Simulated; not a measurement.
CBBrZn (SMILES Br[B-]1=[C+][Zn]1)

```xyz
4

C     0.8553   -0.8596    1.1146
B     0.3864   -0.3107   -0.0966
Br    0.0489    0.0545   -1.9025
Zn   -0.0874    0.3654    2.1463
```

Geometry: B3LYP-D3(BJ)/def2-SVP.

Theory: isolated molecule in a Gaussian basis; Kohn-Sham density functional theory, functional PBE0.

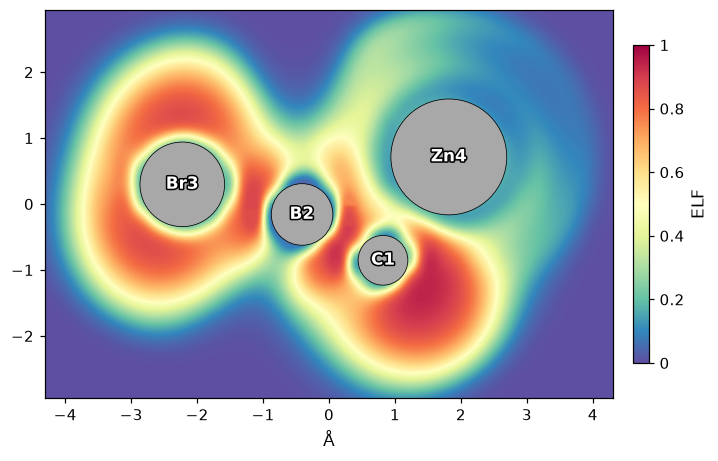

Figure 1. ELF on the molecular plane. Grey discs cover the atomic cores.

Question: What do the fields say about this system?

Answer:
- Atoms in the plane: C, B, Br and Zn.
- C–B (1.41 Å): the ELF peaks at about 0.90 between the atoms: a covalent bond.
- C–Zn (1.86 Å): the ELF peaks at about 0.55 in the valence shell of C, 0.7 Å from its nucleus, and is about 0.25 at the midpoint.
- B–Br (1.87 Å): the ELF peaks at about 0.90 between the atoms: a polar covalent bond.
- Zn–B (2.39 Å): the ELF peaks at about 0.75 in the valence shell of B, 0.8 Å from its nucleus, and is about 0.40 at the midpoint.
- The ELF also peaks beside C1 and Br3, away from the bonds: lone-pair regions.

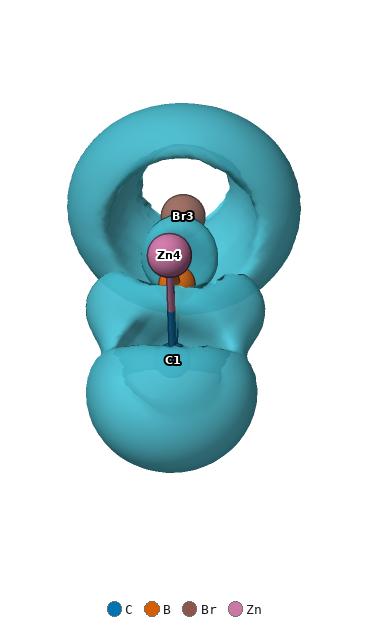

Figure 2. Isosurface of the electron localisation function at 0.8 (cyan), seen at an oblique angle. Core shells and regions of very low density are left out.

Question: What do the ELF domains correspond to?

Answer: The ELF exceeds this value in one region between bonded B–Br atoms (shared pairs), one region on C in which the atom's valence shell and bonds are merged and one ring or bowl of non-bonding electrons around Br.

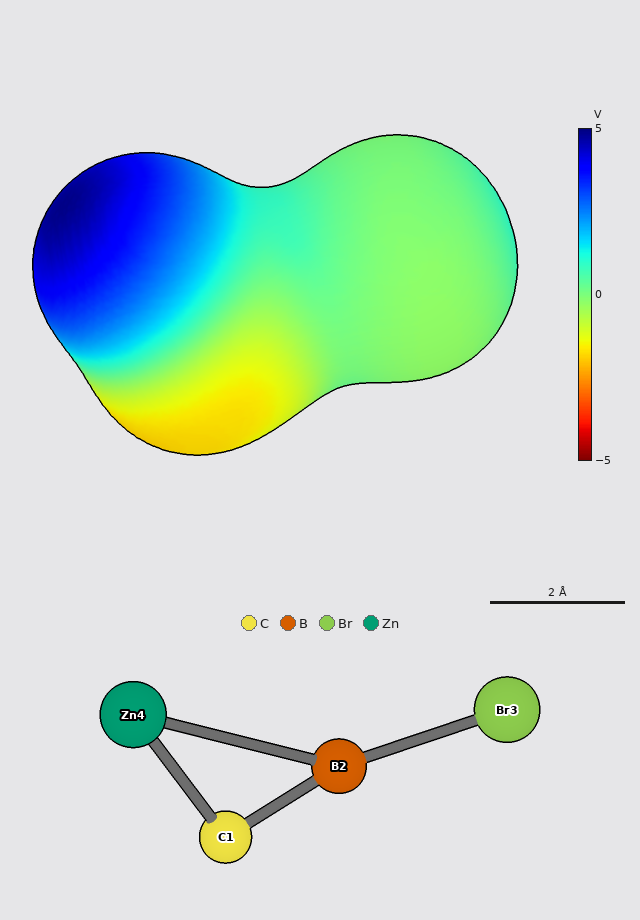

Figure 3. The molecular electrostatic potential painted on the density surface at 0.004 e/bohr³, seen at a tilt; red is negative and blue positive. The bare structure is drawn below in the same view.

Question: Where is the surface potential most negative and most positive?

Answer: The most negative region (about −1.9 V) lies over C1, the most positive (about +4.8 V) over Zn4. Br3 shows a σ-hole: about +1.0 V at the tip opposite its bond, against about −0.2 V on its flanks.

Cost: the run behind this (4 atoms in its input) needed 7.5 s of wall time on 2 threads of Arm Neoverse V1. Launch command: `dft run input.yaml --threads 2 --pin off --max-ram 4350MiB --events-out events.jsonl --progress --plain --runs-dir runs`. The host was shared, and the program was a development build.
